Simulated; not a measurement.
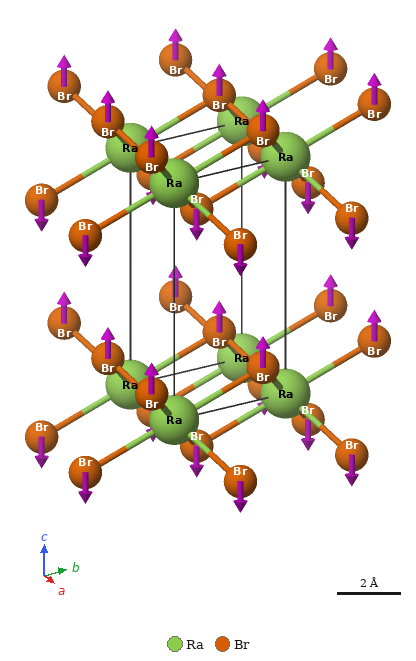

This is a relaxation of a crystal of RaBr₂ (built on the CdI2 type). The starting structure is drawn; purple arrows show the displacements (the part carried along by the change of the cell is left out), 30 times their true length.

The picture is a ball-and-stick view of the cell of the calculation, seen slightly off an axis.

Case: volume × 0.980.

Computed with DFT PBE, scalar-relativistic, plane waves, PAW.

Input file:
```yaml
crystal:
  lattice:
    - [5.0941864082, 0.0, 0.0]
    - [-2.5470932041, 4.4116948411, 0.0]
    - [0.0, 0.0, 7.7522924387]
  atoms:
    - { symbol: Ra, position: [0.0, 0.0, 0.0] }
    - { symbol: Br, position: [0.3333333333, 0.6666666667, 0.1971764153] }
    - { symbol: Br, position: [0.6666666667, 0.3333333333, 0.8028235847] }
basis:
  ecutwfc: 600
  ecutrho_ratio: 5
kpoints:
  mp_grid: { grid: [6, 6, 4] }
hamiltonian:
  xc: pbe
scf:
  occupations: { method: gaussian, width: 0.05 }
output:
  forces: true
  stress: true
  eigenvalues: true
relax:
  f_tol: 0.01
  max_steps: 40
  cell: { stress_tol: 0.1, fix: [volume] }
```

### Atoms of which element are displaced furthest, and by how much?

Bromine: up to 0.034 Å, against 0.000 Å for radium.

### What happened in the run?

The largest moves relative to the cell, 0.034 Å, are those of Br2 and Br3. Br2 goes along +c. Ra stays in place. The drawn cell changes at constant volume: a = b 5.094 → 5.133 Å (+0.8 %), c 7.752 → 7.636 Å (−1.5 %). Some distances before and after: Ra1–Br2 3.315 → 3.340 Å. The space group stays P-3m1 (No. 164). After 4 accepted moves (5 points after the start) the energy has fallen by 4.5 meV per cell of the calculation. Largest force component: 0.078 eV/Å at the start, 0.00018 eV/Å at the end. The pressure goes from 0.32 to −0.04 GPa. The SCF was repeated once at an unchanged geometry on a basis and grid sized afresh for the cell, which shifted the energy by less than 0.05 meV per cell of the calculation at most. The run took roughly 90 core-seconds on a shared host.
